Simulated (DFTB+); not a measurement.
**Run report: CH3Br2ClSi, energy and gradient calculation**

The run: energy and gradient calculation of CH3Br2ClSi. Method and program: GFN1-xTB, R-SCC, dispersion built in (DFTB+ 25.1).

The geometry comes from this level: GFN2-xTB.

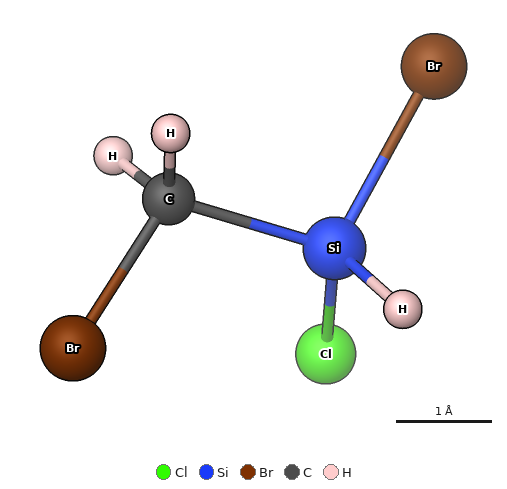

Figure 1. The structure as given in the input (ball-and-stick view, seen at a tilt). Bond lengths as drawn: Br–C 1.96 Å, Br–Si 2.22 Å, Cl–Si 2.00 Å, C–H 1.09 Å, C–Si 1.91 Å and H–Si 1.45 Å.

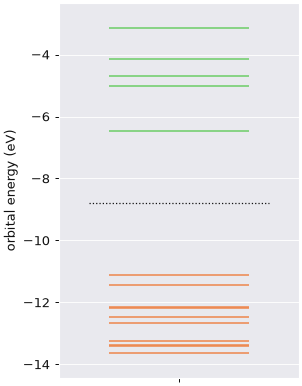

Figure 2. Orbital energies near the frontier; the dotted line parts filled from empty levels, and levels within 0.02 eV of each other stand side by side. Highest filled −11.12 eV, lowest empty −6.45 eV, 4.67 eV apart.

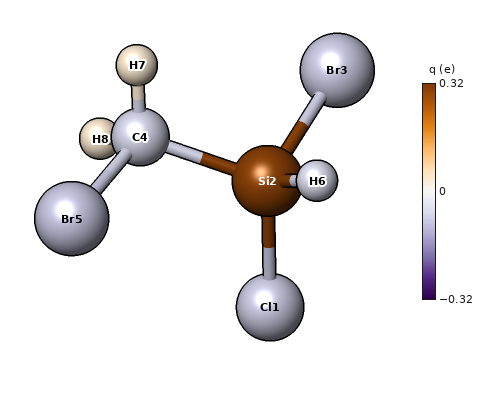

Figure 3. Mulliken charges, as the colour of each atom (ball-and-stick view, seen at a tilt; atoms are numbered from 1 in the order of the input). By element: Cl −0.08, Si +0.31, Br −0.09 to −0.08, C −0.07 and H −0.06 to +0.04 e.

These pictures come from the run below.

Input (dftb_in.hsd):
```
Geometry = xyzFormat {
  <<< "input.xyz"
}

Hamiltonian = xTB {
  Method = "GFN1-xTB"
  Charge = 0
  MaxSCCIterations = 100
  Mixer = DIIS {
    InitMixingParameter = 0.4
  }
}

Analysis = {
  PrintForces = Yes
}

Options = {
  WriteResultsTag = Yes
}

InputVersion = 25.1
```

File input.xyz:
```
8

Cl    -1.120890    -0.499380     2.117710
Si     0.313500     0.099100     0.860510
Br     2.099340    -1.205430     1.008670
C     -0.255840    -0.084890    -0.949580
Br    -1.705470     1.181270    -1.325790
H      0.779520     1.447500     1.120450
H      0.537240     0.138550    -1.660020
H     -0.647400    -1.076710    -1.171950
```

Run as:
```bash
dftb+ > output.log
```

The program's output:
```
|  DFTB+ development version (commit: a23bfb2)

Reading input file 'dftb_in.hsd'
Parser version: 14

--------------------------------------------------------------------------------

Processed input in HSD format written to 'dftb_pin.hsd'

Starting initialization...
--------------------------------------------------------------------------------
OpenMP threads:              1
Chosen random seed:          10002669
Current stacksize:           unlimited
Mode:                        Static calculation
Self consistent charges:     Yes
SCC-tolerance:                 0.100000E-04
Max. scc iterations:                    100
Shell resolved Hubbard:      Yes
Spin polarisation:           No
Nr. of up electrons:            16.000000
Nr. of down electrons:          16.000000
Periodic boundaries:         No
Electronic solver:           Relatively robust
Mixer:                       DIIS mixer
Mixing parameter:                  0.400000
Nr. of chrg. vectors to mix:              6
Max. SCC-cycles:                        100
tblite library version:      0.3.0
-> parametrization:          GFN1-xTB
-> repulsion:                Yes
-> dispersion:               Yes
-> halogen bonding:          Yes
-> electrostatics:           Yes
   -> isotropic:             Yes
   -> anisotropic:           No
   -> third-order:           Yes
Electronic temperature:              0.950045E-03 H      0.258520E-01 eV
Initial charges:             Set automatically (system chrg:   0.000E+00)
Included shells:            Cl:  s, p, d
                            Si:  s, p, d
                            Br:  s, p, d
                             C:  s, p
                             H:  s, s2
Extra options:
                             Mulliken analysis
                             Force calculation
Force type                   original

--------------------------------------------------------------------------------

***  Geometry step: 0

 iSCC Total electronic   Diff electronic      SCC error
    1   -0.17795837E+02    0.00000000E+00    0.95469607E+00
    2   -0.17246315E+02   -0.17795837E+02    0.11724405E+01
    3   -0.92052075E+01    0.54952199E+00    0.31107124E+01
    4   -0.39804772E+01    0.80411074E+01    0.56324630E+01
    5    0.59630058E+02    0.52247303E+01    0.10584081E+02
    6   -0.26155611E+02    0.63610535E+02    0.10435050E+02
    7   -0.17742201E+02   -0.85785669E+02    0.76012776E+00
    8   -0.17747919E+02    0.84134098E+01    0.56474945E+00
    9   -0.17758026E+02   -0.57177895E-02    0.61137405E+00
   10   -0.17798988E+02   -0.10107026E-01    0.20119674E+00
   11   -0.17809430E+02   -0.40962299E-01    0.16488325E+00
   12   -0.17804468E+02   -0.10441535E-01    0.20026359E+00
   13   -0.17811140E+02    0.49616047E-02    0.11666423E+00
   14   -0.17816449E+02   -0.66722515E-02    0.45819218E-01
   15   -0.17817423E+02   -0.53088694E-02    0.84309784E-02
   16   -0.17817440E+02   -0.97337757E-03    0.33361490E-02
   17   -0.17817446E+02   -0.17223996E-04    0.80417719E-03
   18   -0.17817446E+02   -0.57316322E-05    0.49980524E-03
   19   -0.17817446E+02   -0.23855340E-06    0.17559095E-03
   20   -0.17817446E+02   -0.74379809E-07    0.82113674E-05

Total Energy:                      -17.7264974678 H         -482.3625 eV
Extrapolated to 0K:                -17.7264974678 H         -482.3625 eV
Total Mermin free energy:          -17.7264974678 H         -482.3625 eV
Force related energy:              -17.7264974678 H         -482.3625 eV

--------------------------------------------------------------------------------
--------------------------------------------------------------------------------
SCC                                    +       0.02 ( 72.7%)       0.04 ( 81.4%)
--------------------------------------------------------------------------------
Missing                                +       0.01 ( 27.3%)       0.01 ( 18.6%)
Total                                  =       0.03 (100.0%)       0.04 (100.0%)
--------------------------------------------------------------------------------
```

File detailed.out:
```
Fermi distribution function

Calculation with static geometry

********************************************************************************
 iSCC Total electronic   Diff electronic      SCC error
   20   -0.17817446E+02   -0.74379809E-07    0.82113674E-05
********************************************************************************

 Total charge:    -0.00000000

 Atomic gross charges (e)
 Atom           Charge
    1      -0.08385906
    2       0.30610653
    3      -0.08303390
    4      -0.06810489
    5      -0.08787617
    6      -0.05788145
    7       0.03664050
    8       0.03800845

Nr. of electrons (up):     32.00000000
Atom populations (up)
 Atom       Population
    1       7.08385906
    2       3.69389347
    3       7.08303390
    4       4.06810489
    5       7.08787617
    6       1.05788145
    7       0.96335950
    8       0.96199155

l-shell populations (up)
 Atom Sh.   l       Population
    1   1   0       1.88490015
    1   2   1       5.20751477
    1   3   2      -0.00855585
    2   1   0       1.16722862
    2   2   1       1.56220360
    2   3   2       0.96446125
    3   1   0       1.90973860
    3   2   1       5.18736462
    3   3   2      -0.01406933
    4   1   0       1.05683473
    4   2   1       3.01127016
    5   1   0       1.95410408
    5   2   1       5.13820826
    5   3   2      -0.00443616
    6   1   0       1.06064599
    6   2   0      -0.00276454
    7   1   0       0.94496628
    7   2   0       0.01839322
    8   1   0       0.94418174
    8   2   0       0.01780981

Orbital populations (up)
 Atom Sh.   l   m       Population  Label
    1   1   0   0       1.88490015  s
    1   2   1  -1       1.78833734  p_y
    1   2   1   0       1.72289569  p_z
    1   2   1   1       1.69628175  p_x
    1   3   2  -2      -0.00232095  d_xy
    1   3   2  -1      -0.00165842  d_yz
    1   3   2   0      -0.00098785  d_z2
    1   3   2   1      -0.00200900  d_xz
    1   3   2   2      -0.00157962  d_x2-y2
    2   1   0   0       1.16722862  s
    2   2   1  -1       0.58658170  p_y
    2   2   1   0       0.53035805  p_z
    2   2   1   1       0.44526385  p_x
    2   3   2  -2       0.22262814  d_xy
    2   3   2  -1       0.18675180  d_yz
    2   3   2   0       0.13438558  d_z2
    2   3   2   1       0.24450076  d_xz
    2   3   2   2       0.17619497  d_x2-y2
    3   1   0   0       1.90973860  s
    3   2   1  -1       1.71802993  p_y
    3   2   1   0       1.84575622  p_z
    3   2   1   1       1.62357847  p_x
    3   3   2  -2      -0.00270990  d_xy
    3   3   2  -1      -0.00269064  d_yz
    3   3   2   0      -0.00090608  d_z2
    3   3   2   1      -0.00348910  d_xz
    3   3   2   2      -0.00427361  d_x2-y2
    4   1   0   0       1.05683473  s
    4   2   1  -1       0.93269240  p_y
    4   2   1   0       1.16184807  p_z
    4   2   1   1       0.91672969  p_x
    5   1   0   0       1.95410408  s
    5   2   1  -1       1.66267191  p_y
    5   2   1   0       1.92600861  p_z
    5   2   1   1       1.54952774  p_x
    5   3   2  -2      -0.00284047  d_xy
    5   3   2  -1       0.00454726  d_yz
    5   3   2   0       0.00268349  d_z2
    5   3   2   1       0.00182875  d_xz
    5   3   2   2      -0.01065520  d_x2-y2
    6   1   0   0       1.06064599  s
    6   2   0   0      -0.00276454  s2
    7   1   0   0       0.94496628  s
    7   2   0   0       0.01839322  s2
    8   1   0   0       0.94418174  s
    8   2   0   0       0.01780981  s2

Fermi level:                        -0.3229035403 H           -8.7867 eV
Band energy:                       -17.3836203256 H         -473.0324 eV
TS:                                  0.0000000000 H            0.0000 eV
Band free energy (E-TS):           -17.3836203256 H         -473.0324 eV
Extrapolated E(0K):                -17.3836203256 H         -473.0324 eV
Input / Output electrons (q):     32.0000000000     32.0000000000

Energy H0:                         -17.8217418770 H         -484.9543 eV
Energy SCC:                          0.0042960278 H            0.1169 eV
Total Electronic energy:           -17.8174458492 H         -484.8374 eV
Repulsive energy:                    0.0953550856 H            2.5947 eV
Halogen correction energy:           0.0000000000 H            0.0000 eV
Total energy:                      -17.7264974678 H         -482.3625 eV
Extrapolated to 0:                 -17.7264974678 H         -482.3625 eV
Total Mermin free energy:          -17.7264974678 H         -482.3625 eV
Force related energy:              -17.7264974678 H         -482.3625 eV

Non-constrained calculation

SCC converged

Total Forces
    1     -0.002482886040      0.001596417589      0.002606917018
    2     -0.005497810324      0.008192856349     -0.003744277013
    3      0.013695393647     -0.009684959088      0.003203036703
    4      0.004107090487     -0.001475319019      0.004916778479
    5     -0.006067526468      0.006046369352     -0.000147022341
    6     -0.004447658514     -0.001218517918      0.000400463577
    7      0.000204686126     -0.001744244403     -0.003836053342
    8      0.000488711087     -0.001712602863     -0.003399843081

Maximal derivative component:        0.136954E-01 au

Dipole moment:    0.20961488    0.02793408   -0.20747768 au
Dipole moment:    0.53278792    0.07100136   -0.52735571 Debye
```

Summary:

| quantity | value |
| --- | --- |
| outcome | converged |
| total energy | −17.726497 hartree |
| basis functions | 46 |
| largest force | 0.878 eV/Å |
| HOMO | −11.12 eV |
| LUMO | −6.45 eV |
| dipole moment | 0.75 D |
| hardware | 1 thread of Intel Xeon @ 2.70GHz, 189 GiB of memory available, shared host |
| peak memory | 0.07 GiB |

Notes:

Settings chosen away from the usual ones: mixer_damping.

Timing: the DFTB+ run behind this (8 atoms in its input) took 0.08 s on one thread of Intel Xeon at 2.7 GHz. The machine was shared, so the time is rough.
